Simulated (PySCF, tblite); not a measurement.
# C₃H₁₀GaNSe: geometry, infrared bands and NMR shifts

Wanted: the infrared bands and NMR shifts of C₃H₁₀GaNSe (`C=C[C@@H]([SeH])[GaH2-][NH3+]`), by calculation.

Programs: tblite 0.8.0 and PySCF 2.14.0, with density-fitted response routines of our own. Each step states its level of theory. These are calculated values for one molecule in the gas phase, unless marked as measured. Atoms are numbered from 0 throughout.

**1. The starting structure**

16 atoms, charge 0, multiplicity 1; geometry from: force field or distance geometry start.

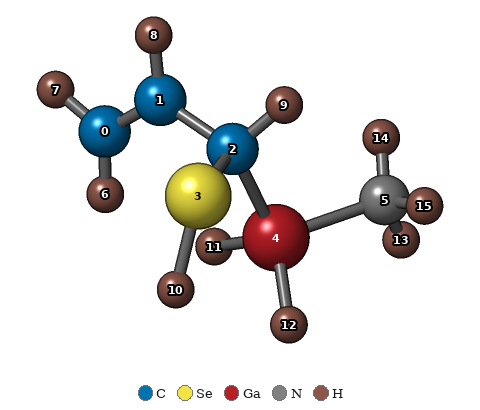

As it starts; carbon blue, selenium yellow, gallium red, nitrogen grey, hydrogen brown, atoms numbered.

**2. Geometry optimisation with GFN2-xTB**

The job: settings as JSON, then the geometry in Å.

```
{"job": {"kind": "relax", "xc": "GFN2-xTB", "basis": "xTB"}, "charge": 0, "multiplicity": 1}
C     -2.010900    -0.510800    -1.113400
C     -1.583400     0.650700    -0.632700
C     -0.494200     0.770500     0.382100
Se    -1.317700     0.856900     2.138800
Ga     0.866000    -0.663600     0.309200
N      2.476200     0.158700    -0.345100
H     -1.632600    -1.464200    -0.828100
H     -2.804300    -0.458600    -1.835300
H     -2.041400     1.562800    -0.988100
H      0.004900     1.754100     0.261600
H     -1.231300    -0.480700     2.884300
H      0.375600    -1.787200    -0.711900
H      1.175500    -1.252500     1.765800
H      3.121100    -0.635700    -0.588600
H      2.254100     0.760700    -1.146800
H      2.834700     0.748000     0.436800
```

On the command line:

```bash
OMP_NUM_THREADS=1 python probes_run.py task.json out
```

This one command runs all jobs of the session in turn.

The log of the run:

```text
step      E/eV     max force
  0    -509.34588    2.624
  1    -509.53595    1.966
  2    -509.74964    1.187
  3    -509.82969    0.831
  4    -509.89939    0.678
  5    -509.94729    0.577
  6    -509.98129    0.520
  7    -510.00996    0.350
  8    -510.02347    0.289
  9    -510.03390    0.240
 10    -510.04466    0.294
 11    -510.05191    0.240
 12    -510.05668    0.168
 13    -510.06003    0.118
 14    -510.06270    0.146
 15    -510.06507    0.186
 16    -510.06696    0.162
 17    -510.06846    0.092
 18    -510.06967    0.077
 19    -510.07078    0.103
 20    -510.07202    0.102
 21    -510.07331    0.088
 22    -510.07454    0.102
 23    -510.07579    0.091
 24    -510.07734    0.113
 25    -510.07935    0.132
 26    -510.08167    0.109
 27    -510.08367    0.107
 28    -510.08512    0.089
 29    -510.08647    0.096
 30    -510.08793    0.095
 31    -510.08915    0.080
 32    -510.09002    0.079
 33    -510.09074    0.064
 34    -510.09156    0.072
 35    -510.09267    0.090
 36    -510.09402    0.105
 37    -510.09545    0.103
 38    -510.09695    0.111
 39    -510.09865    0.108
 40    -510.10049    0.118
 41    -510.10213    0.098
 42    -510.10341    0.082
 43    -510.10456    0.083
 44    -510.10579    0.098
 45    -510.10710    0.109
 46    -510.10832    0.093
 47    -510.10937    0.080
 48    -510.11049    0.078
 49    -510.11194    0.113
 50    -510.11321    0.122
 51    -510.11523    0.099
 52    -510.11709    0.067
 53    -510.11825    0.061
 54    -510.11921    0.063
 55    -510.11989    0.067
 56    -510.12040    0.059
 57    -510.12090    0.049
 58    -510.12158    0.063
 59    -510.12268    0.085
 60    -510.12398    0.083
 61    -510.12500    0.060
 62    -510.12556    0.043
 63    -510.12590    0.042
 64    -510.12623    0.059
 65    -510.12667    0.070
 66    -510.12729    0.072
 67    -510.12805    0.071
 68    -510.12895    0.078
 69    -510.13019    0.095
 70    -510.13201    0.131
 71    -510.13462    0.139
 72    -510.13762    0.150
 73    -510.14087    0.138
 74    -510.14399    0.138
 75    -510.14805    0.153
 76    -510.15372    0.164
 77    -510.15847    0.220
 78    -510.16224    0.228
 79    -510.16565    0.178
 80    -510.16864    0.160
 81    -510.17365    0.137
 82    -510.17684    0.169
 83    -510.18139    0.202
 84    -510.18574    0.209
 85    -510.19038    0.163
 86    -510.19468    0.166
 87    -510.19850    0.131
 88    -510.20238    0.162
 89    -510.20580    0.174
 90    -510.21158    0.171
 91    -510.21719    0.223
 92    -510.22373    0.222
 93    -510.23216    0.205
 94    -510.24318    0.194
 95    -510.25342    0.397
 96    -510.25929    0.339
 97    -510.26250    0.250
 98    -510.26874    0.363
 99    -510.27070    0.268
100    -510.27477    0.129
101    -510.27701    0.155
102    -510.28013    0.157
103    -510.28700    0.214
104    -510.29265    0.205
105    -510.29757    0.191
106    -510.30102    0.219
107    -510.30367    0.104
108    -510.30508    0.108
109    -510.30577    0.075
110    -510.30660    0.080
111    -510.30703    0.059
112    -510.30755    0.074
113    -510.30817    0.068
114    -510.30869    0.064
115    -510.30913    0.055
116    -510.30952    0.058
117    -510.30986    0.051
118    -510.31016    0.032
119    -510.31038    0.028
120    -510.31052    0.024
121    -510.31063    0.025
122    -510.31077    0.031
123    -510.31096    0.037
124    -510.31122    0.033
125    -510.31150    0.035
126    -510.31173    0.034
127    -510.31188    0.032
128    -510.31196    0.020
129    -510.31202    0.015
130    -510.31207    0.015
131    -510.31211    0.016
132    -510.31215    0.012
133    -510.31218    0.012
134    -510.31220    0.011
135    -510.31223    0.014
136    -510.31226    0.014
137    -510.31230    0.016
138    -510.31233    0.013
139    -510.31236    0.012
140    -510.31238    0.010
141    -510.31241    0.014
142    -510.31244    0.016
143    -510.31247    0.011
144    -510.31250    0.015
145    -510.31253    0.015
146    -510.31255    0.013
147    -510.31257    0.012
148    -510.31259    0.010
```

Relaxation path: (not every step is listed)

```csv
step,energy from step 0 (eV),largest force (eV/Å)
0,0.0000,2.6241
1,-0.1901,1.9659
2,-0.4038,1.1874
3,-0.4838,0.8311
4,-0.5535,0.6776
5,-0.6014,0.5771
6,-0.6354,0.5204
7,-0.6641,0.3497
8,-0.6776,0.2893
21,-0.7274,0.0875
34,-0.7457,0.0719
47,-0.7635,0.0798
60,-0.7781,0.0825
73,-0.7950,0.1377
86,-0.8488,0.1662
99,-0.9248,0.2676
112,-0.9617,0.0738
125,-0.9656,0.0352
138,-0.9664,0.0130
143,-0.9666,0.0115
144,-0.9666,0.0150
145,-0.9666,0.0148
146,-0.9667,0.0128
147,-0.9667,0.0117
148,-0.9667,0.0100
```

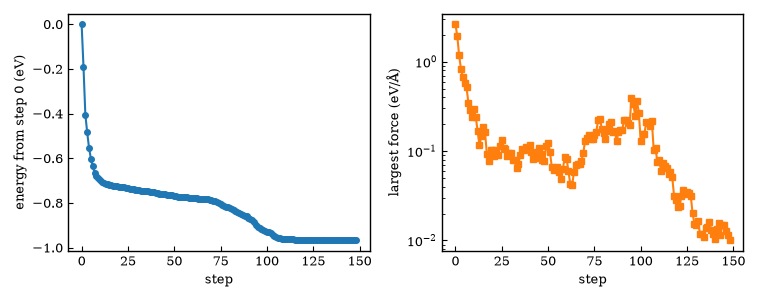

Energy and force, step by step.

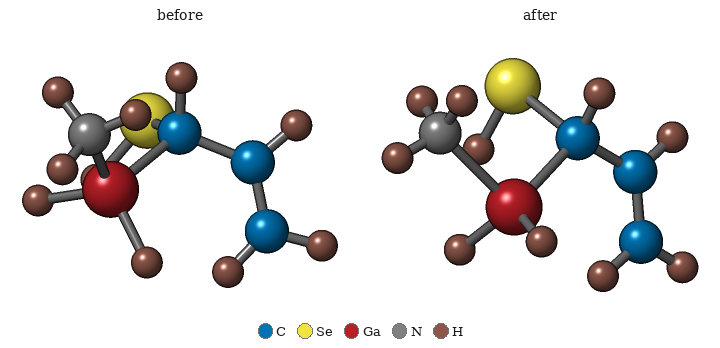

Before and after, at one scale.

Close pairs (by a distance rule), those that changed most:

```csv
bond,before (Å),after (Å),change (Å)
Ga4–N5,1.923,2.133,+0.211
Se3–H10,1.534,1.446,-0.088
C2–Se3,1.942,2.022,+0.079
C2–Ga4,1.978,2.037,+0.059
Ga4–H12,1.601,1.550,-0.051
Ga4–H11,1.595,1.547,-0.049
N5–H13,1.052,1.020,-0.032
C0–H6,1.065,1.092,+0.027
```

The next job starts from the end point, and lists it.

**3. Vibrational analysis with GFN2-xTB**

The job: settings as JSON, then the geometry in Å.

```
{"job": {"kind": "ir", "xc": "GFN2-xTB", "basis": "xTB"}, "charge": 0, "multiplicity": 1}
C     -2.380294    -0.651825    -0.731935
C     -1.935714     0.567497    -0.475457
C     -0.505565     0.829061    -0.182827
Se    -0.346199     1.433326     1.739682
Ga     0.714877    -0.793663    -0.344244
N      2.551338     0.096446     0.277283
H     -1.690115    -1.497984    -0.734454
H     -3.414116    -0.863468    -0.949425
H     -2.615326     1.414247    -0.459968
H     -0.181236     1.740089    -0.708721
H     -0.539603     0.117662     2.307590
H      1.127434    -1.295917    -1.747617
H      0.629389    -1.844514     0.792135
H      3.276457    -0.603440     0.433565
H      2.913248     0.778391    -0.389596
H      2.387826     0.583037     1.162579
```

The log of the run:

```text
mode    cm-1     km/mol
  1      63.8     10.60
  2      84.3      3.28
  3      94.9      5.43
  4     110.1     10.12
  5     115.5      0.20
  6     149.2      4.50
  7     220.4      3.75
  8     230.9     17.32
  9     305.0     44.48
 10     323.7      1.47
 11     369.7     20.91
 12     413.6     24.78
 13     420.4     23.39
 14     473.7    119.59
 15     545.6    136.43
 16     585.7     38.49
 17     604.1    265.54
 18     647.5     28.01
 19     705.9    150.69
 20     716.1    329.68
 21     874.8     17.18
 22     952.0      2.82
 23     975.2      5.48
 24    1008.6     15.75
 25    1097.4      4.27
 26    1194.4      8.42
 27    1238.3    274.40
 28    1262.2      2.68
 29    1378.9      1.58
 30    1470.6     31.44
 31    1474.1     33.15
 32    1679.6      6.99
 33    1682.6    156.76
 34    1748.1    638.14
 35    2020.4    382.24
 36    2835.7     42.16
 37    2920.4     74.76
 38    3009.5     49.34
 39    3109.4     36.10
 40    3285.8     14.36
 41    3342.8     32.12
 42    3352.0     16.37
```

Which atoms move in the most intense modes:

```csv
cm⁻¹,km/mol,atoms
546,136.4,"H11 46 %, H15 20 %, H14 12 %, N5 10 %"
604,265.5,"H12 65 %, H11 14 %"
706,150.7,"H10 29 %, C2 19 %, H11 13 %, C1 11 %"
716,329.7,"H12 44 %, H11 32 %"
1238,274.4,"H15 30 %, H13 27 %, H14 27 %, N5 15 %"
1683,156.8,"H12 67 %, H11 32 %"
1748,638.1,"H11 67 %, H12 31 %"
2020,382.2,H10 99 %
```

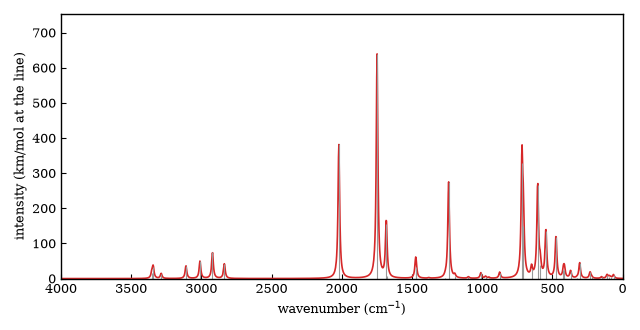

The infrared spectrum from these modes, unscaled. Lines are broadened to a width of 14 cm⁻¹ (Lorentzian).

**4. NMR shieldings: PBE0/pcSseg-1**

Same as in step 3 but for these lines:

```diff
@@ -1,2 +1,2 @@
-{"job": {"kind": "ir", "xc": "GFN2-xTB", "basis": "xTB"}, "charge": 0, "multiplicity": 1}
+{"job": {"kind": "nmr", "xc": "PBE0", "basis": "pcSseg-1"}, "charge": 0, "multiplicity": 1}
 C     -2.380294    -0.651825    -0.731935
```

With the program's defaults for keys left out, this is: GIAO PBE0/pcSseg-1 NMR shielding, non-relativistic, gas phase.

The log of the run:

```text
coarse grid: 60128 points
cycle   1  E = -4500.1523435769  dE = -1.181e+00  |g| = 1.160e+00  |ddm| = 3.733e+00
cycle   2  E = -4500.1205764825  dE =  3.177e-02  |g| = 1.137e+00  |ddm| = 1.063e+00
cycle   3  E = -4500.2434482443  dE = -1.229e-01  |g| = 1.896e-01  |ddm| = 7.121e-01
cycle   4  E = -4500.2481539674  dE = -4.706e-03  |g| = 5.901e-02  |ddm| = 1.799e-01
cycle   5  E = -4500.2490144483  dE = -8.605e-04  |g| = 2.008e-02  |ddm| = 6.983e-02
cycle   6  E = -4500.2491024589  dE = -8.801e-05  |g| = 3.242e-03  |ddm| = 1.800e-02
cycle   7  E = -4500.2491046819  dE = -2.223e-06  |g| = 1.390e-03  |ddm| = 3.495e-03
final grid: 124704 points
cycle   8  E = -4500.2491052675  dE =  5.438e-07  |g| = 2.146e-03  |ddm| = 3.975e-03
cycle   9  E = -4500.2491033849  dE =  1.883e-06  |g| = 3.500e-03  |ddm| = 4.262e-03
cycle  10  E = -4500.2491063279  dE = -2.943e-06  |g| = 2.512e-04  |ddm| = 2.719e-03
cycle  11  E = -4500.2491063437  dE = -1.575e-08  |g| = 2.809e-05  |ddm| = 2.500e-04
cycle  12  E = -4500.2491063439  dE = -2.137e-10  |g| = 7.623e-06  |ddm| = 3.815e-05
converged SCF energy = -4500.2491063439

GIAO shielding tensors (ppm)
atom      isotropic    diamagn.    paramagn.     s11        s22        s33       span
  0 C       63.956     256.772    -192.816    -42.723     86.442    148.148    190.870
  1 C       32.249     254.249    -222.000    -89.070     37.849    147.968    237.038
  2 C      150.759     251.675    -100.916    131.913    149.680    170.684     38.772
  3 Se    1680.071    3000.729   -1320.658   1353.851   1436.868   2249.494    895.643
  4 Ga    1471.634    2638.909   -1167.275   1362.139   1515.053   1537.711    175.572
  5 N      238.654     317.517     -78.864    223.523    240.124    252.314     28.791
  6 H       26.265      32.576      -6.311     22.962     23.515     32.316      9.354
  7 H       26.498      28.595      -2.097     24.089     24.859     30.545      6.456
  8 H       24.880      30.349      -5.469     22.505     23.640     28.494      5.989
  9 H       29.463      33.083      -3.620     25.776     27.042     35.571      9.795
 10 H       29.849      31.579      -1.731     21.289     27.542     40.715     19.426
 11 H       27.064      29.741      -2.677     20.352     22.121     38.719     18.367
 12 H       27.387      30.580      -3.193     22.239     22.759     37.162     14.923
 13 H       29.713      28.424       1.289     22.913     24.867     41.359     18.446
 14 H       29.816      29.737       0.079     23.545     25.473     40.431     16.886
 15 H       28.153      30.450      -2.297     19.200     27.192     38.069     18.869
```

Run time: 51 s. Hardware: 1 thread of Arm Neoverse V1, shared host; peak memory 1 GiB.

Shifts follow as δ = σ(reference) − σ, with reference shieldings (ppm) from runs at the same level and on the same kind of geometry: 1H TMS 31.72, 13C TMS 186.9, 15N NH3 267.7, 77Se Me2Se 1758. The references are single molecules in the gas phase, so shifts against H2O, NH3, PH3, H3PO4 or CFCl3 are not on the usual liquid scales and can be off by tens of ppm. Atoms listed in one row are averaged.

```csv
atoms,environment,σ (ppm),δ (ppm)
C1,alkene CH,32.2,154.7
C0,terminal =CH2 carbon,64.0,123.0
C2,allylic sp3 CH bonded to Ga and Se,150.8,36.2
H8,hydrogen on an alkene CH,24.88,6.84
H6,hydrogen on a terminal =CH2 carbon,26.26,5.45
H7,hydrogen on a terminal =CH2 carbon,26.50,5.22
H11,"hydrogen on a Ga bonded to C, N",27.06,4.65
H12,"hydrogen on a Ga bonded to C, N",27.39,4.33
"H13, H14, H15",hydrogen on a donor nitrogen of a Lewis adduct,29.23,2.49
H9,hydrogen on an allylic sp3 CH bonded to Ga and Se,29.46,2.25
H10,hydrogen on a selenium bonded to C,29.85,1.87
Se3,"selenium bonded to C, H",1680,78
Ga4,"Ga bonded to C, N, 2 H",1472,–
N5,donor nitrogen of a Lewis adduct,238.7,29.1
```

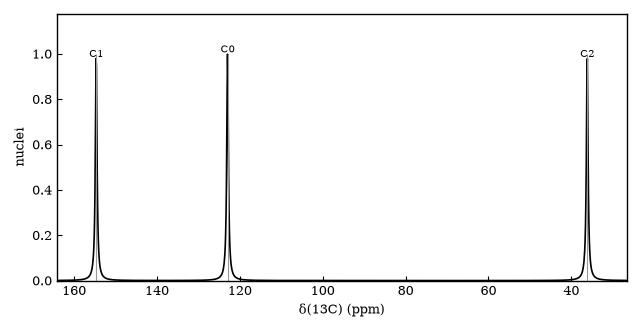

13C lines at the computed shifts, without couplings. Lines are broadened to a width of 0.47 ppm (Lorentzian).

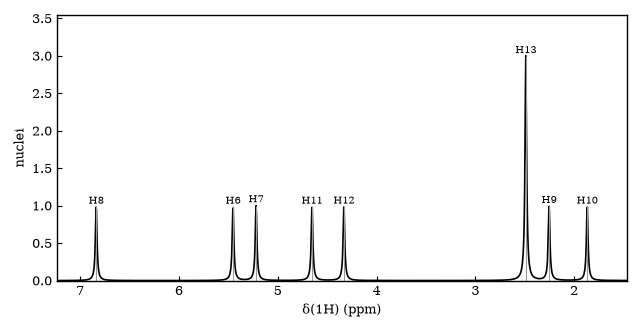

1H lines at the computed shifts, without couplings. Lines are broadened to a width of 0.02 ppm (Lorentzian).

Charges from the same density, by scheme (e):

```csv
atoms,Mulliken,IAO,Hirshfeld,ESP fit
C0,-0.20,-0.31,-0.10,-0.36
C1,-0.05,-0.12,-0.06,-0.24
C2,-0.67,-0.46,-0.15,-0.22
Se3,-0.19,-0.04,-0.04,-0.26
Ga4,0.55,0.37,0.26,0.38
N5,-0.50,-0.58,-0.17,-0.52
```

Mulliken charges:

C0 -0.20; C1 -0.05; C2 -0.67; Se3 -0.19; Ga4 0.55; N5 -0.50; H6 0.15; H7 0.11; H8 0.10; H9 0.14; H10 0.13; H11 -0.13; H12 -0.11; H13 0.22; H14 0.22; H15 0.22

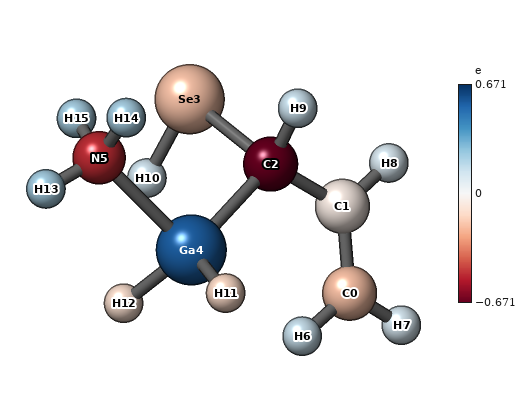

Mulliken charges, as colours on the atoms.

Mayer bond orders: C0–C1 1.96, C1–C2 0.98, C2–Se3 0.99, C2–Ga4 0.61, Ga4–N5 0.32.

**5. Summary of results**

```
                                                              quantity                                               value
                             strongest single infrared mode (GFN2-xTB)                               1748 cm⁻¹, 638 km/mol
                                          zero-point energy (GFN2-xTB)                                       70.2 kcal/mol
                                13C shifts against TMS (PBE0/pcSseg-1)                              154.7, 123.0, 36.2 ppm
1H shifts against TMS (PBE0/pcSseg-1, means over atoms taken as alike)  6.84, 5.45, 5.22, 4.65, 4.33, 2.49, 2.25, 1.87 ppm
                             77Se shifts against Me2Se (PBE0/pcSseg-1)                                              78 ppm
                                15N shifts against NH3 (PBE0/pcSseg-1)                                            29.1 ppm
                                      shieldings of Ga (PBE0/pcSseg-1)                                      Ga4 1471.6 ppm
```

What this shows: Over 148 steps the energy fell by 0.967 eV; of the close pairs, Ga4–N5 changed most, 1.923 to 2.133 Å. No mode is imaginary among the 42: a minimum at this level. The strongest single mode, at 1748 cm⁻¹, moves mainly H11. GFN2-xTB is a fitted tight-binding method: band positions and strengths are rough. Its intensities can rank the bands wrongly. C1 (alkene CH) lies farthest downfield among carbon, at 154.7 ppm; an sp2 carbon of a C=C bond. H8 (hydrogen on an alkene CH) lies farthest downfield among hydrogen, at 6.84 ppm; attached to an sp2 carbon and in the plane of the double bond. At PBE0/pcSseg-1: The largest span, 896 ppm, is at Se3, where the paramagnetic term is -1321 ppm. Spin-orbit coupling is left out, which matters for shieldings and couplings at and beside the heavy atoms.
